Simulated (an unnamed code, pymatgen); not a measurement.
**From a powder pattern to the unit cell**

Radiation: neutrons of λ = 1.622 Å. One phase. It contains Se, Ga, Zn and S.

Simulated with pymatgen: kinematic powder neutron diffraction, constant wavelength, bound coherent scattering lengths of natural elements, Lorentz factor 1/(sin² θ cos θ), nuclear scattering alone; isotropic B of 1.13 Å² (Se), 1.33 Å² (Ga), 1.18 Å² (Zn) and 1.26 Å² (S). In this Laue class inequivalent planes fall at the same angle; a line is named by one strong member, which may differ between radiations. Listed are lines of intensity 0.1 or more between 10° and 60°.

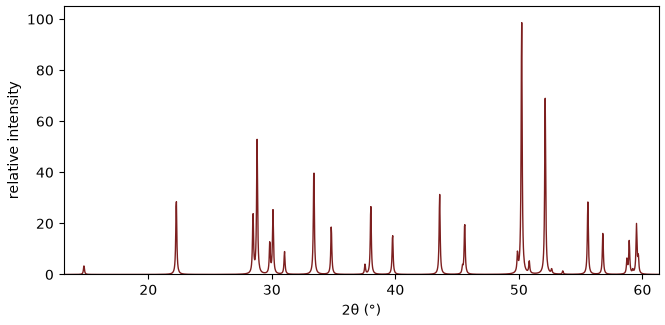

| 2θ (°) | I |
| --- | --- |
| 14.792 | 3.5 |
| 22.266 | 29.8 |
| 28.477 | 23.8 |
| 28.807 | 52.5 |
| 29.837 | 12.4 |
| 30.094 | 24.9 |
| 31.028 | 8.9 |
| 33.403 | 42.1 |
| 34.814 | 18.9 |
| 37.545 | 3.8 |
| 38.013 | 27.1 |
| 39.777 | 15.9 |
| 43.585 | 31.6 |
| 45.433 | 2.5 |
| 45.613 | 20.5 |
| 49.889 | 7.3 |
| 50.224 | 100.0 |
| 50.839 | 4.7 |
| 52.129 | 69.0 |
| 52.652 | 1.8 |
| 53.556 | 1.3 |
| 55.582 | 28.5 |
| 56.797 | 16.3 |
| 58.748 | 5.6 |
| 58.933 | 12.8 |
| 59.222 | 1.4 |
| 59.521 | 19.2 |
| 59.669 | 6.3 |

Find the lattice, the cell and the symmetry.

The lines index on hexagonal axes, where 1/d² = 4(h² + hk + k²)/(3a²) + l²/c². Least squares over the listed lines gives 4/(3a²) = 0.091277 and 1/c² = 0.000700 Å⁻².

```
2θ (°)  1/d² obs     hkl  1/d² calc
14.792   0.02519     006    0.02519
22.266   0.05668     009    0.05668
28.477   0.09198     101    0.09198
28.807   0.09408     012    0.09408
29.837   0.10077  0 0 12    0.10077
30.094   0.10247     104    0.10247
31.028   0.10877     015    0.10877
33.403   0.12557     107    0.12557
34.814   0.13607     018    0.13607
37.545   0.15746  0 0 15    0.15746
38.013   0.16126  1 0 10    0.16126
39.777   0.17596  0 1 11    0.17595
43.585   0.20955  1 0 13    0.20954
45.433   0.22674  0 0 18    0.22674
45.613   0.22844  0 1 14    0.22844
49.889   0.27043  1 0 16    0.27043
50.224   0.27383     110    0.27383
50.839   0.28013     113    0.28013
```

(The table shows the first 18 lines; the rest index alike.) Cell: a = 3.8220 Å, c = 37.8017 Å; volume 478.2 Å³.

All indices obey -h+k+l=3n, so the lattice is rhombohedrally centred (R). The space group sets no further condition on zones or rows. Absences alone leave R3, R-3, R32, R3m and R-3m; intensities must choose among them.

The lines alone don't give the cell's content. In the model, 3 formula units of ZnGa2Se3S fill the cell, 22.8 Å³ a site, density 4.94 g/cm³.

The pattern was computed from this structure, ZnGa₂Se₃S, R3m (no. 160):

| site | atom | x | y | z |
| --- | --- | --- | --- | --- |
| 3a | Se | 0 | 0 | 0.2938 |
| 3a | Se | 2/3 | 1/3 | 0.0339 |
| 3a | Se | 0 | 0 | 0.1253 |
| 3a | Ga | 0 | 0 | 0.2307 |
| 3a | Ga | 0 | 0 | 0.0003 |
| 3a | Zn | 2/3 | 1/3 | 0.1035 |
| 3a | S | 2/3 | 1/3 | 0.2078 |

A made-up structure: cell and coordinates come from a r2SCAN relaxation of a made-up starting structure.

What the underlying runs cost (ZnGa2Se3S), all on 4 threads of Arm Neoverse V1, shared host:

| program | run | level | atoms | k-mesh | cutoff | wall time |
| --- | --- | --- | --- | --- | --- | --- |
| pymatgen | neutron powder pattern | – | – | – | – | 1.7 s |
| unnamed code | cell relaxation | r2SCAN | 7 | 8×8×8 | 500 eV | 3.4 min |

[Logs are printed without paths, hosts, clocks, repeated set-up lines and the standing remarks that a program may print on its own settings, such as how far it seeks lower states.]

[A formula made up here can match a known compound.]
